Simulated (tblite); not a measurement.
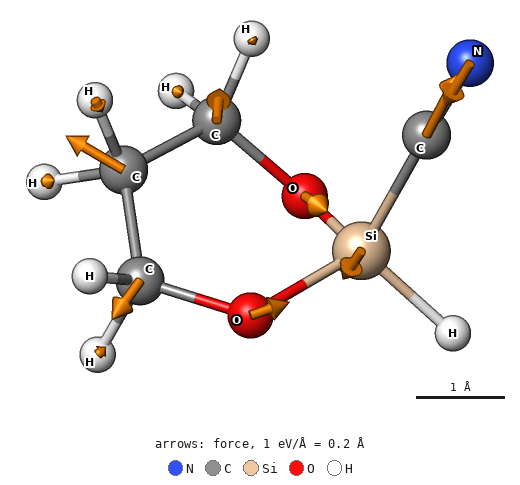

Starting geometry of C4H7NO2Si with the computed forces as orange arrows. Style: ball-and-stick. Shown at a tilt.

All numbers below come from tblite 0.8.0, GFN2-xTB geometry optimisation, gas phase. 

Q: What follows when this structure is relaxed?

A: It isn't relaxed: the largest force vector, on a C atom, is 4.88 eV/Å. The final displacements have little in common with the starting forces (cosine between the two patterns 0.09). An H atom moves most after the best rigid fit: 1.34 Å. Largest moves by element: H 1.34 Å, O 0.92 Å, N 0.84 Å, C 0.53 Å, Si 0.27 Å. Some distances before and after: O–Si 1.727 → 1.627 Å, C–Si 2.889 → 2.983 Å, C–C 1.461 → 1.525 Å, C–Si 1.818 → 1.864 Å. Among the angles between lasting bonds that change: Si–O–C 105.0° → 121.6°, C–C–C 120.8° → 110.9°, C–C–O 119.3° → 112.2°. Among other motions, torsion angles change about C–O by about 90°, C–C by about 75°, O–Si by about 75°. Over 112 geometry steps the energy falls by 1.138 eV.

The GFN2-xTB geometry optimisation behind this (15 atoms in its input) took 0.79 s (wall time) on one thread of Arm Neoverse V1, with a peak memory of 0.18 GiB. The host was shared with other jobs, which can slow a run.
